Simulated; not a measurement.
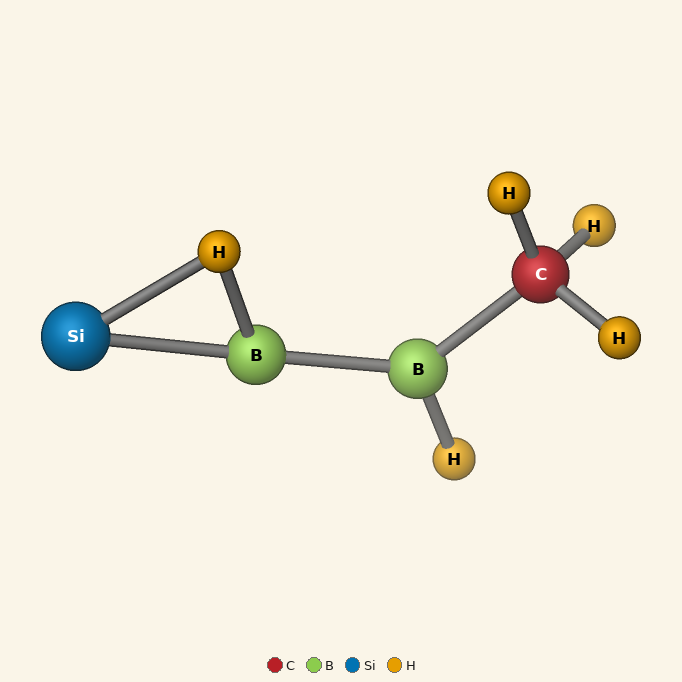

Atoms fade into the background with distance from the viewer. Charge −1, singlet. Computed geometry: PBE0-D4/def2-TZVPD optimisation. No frequency run is at hand to confirm it as a minimum.

Q: List the symmetry elements and name the point group.

A: It has 1 mirror plane, so the point group is Cs. The group has 2 operations. The geometry is achiral, and symmetry allows a dipole moment.

The PBE0-D4/def2-TZVPD run behind this (9 atoms in its input) took 33 s of wall time on 2 threads of Intel Xeon Platinum 8488C. The host was shared, so the time is rough. The program was a development build.
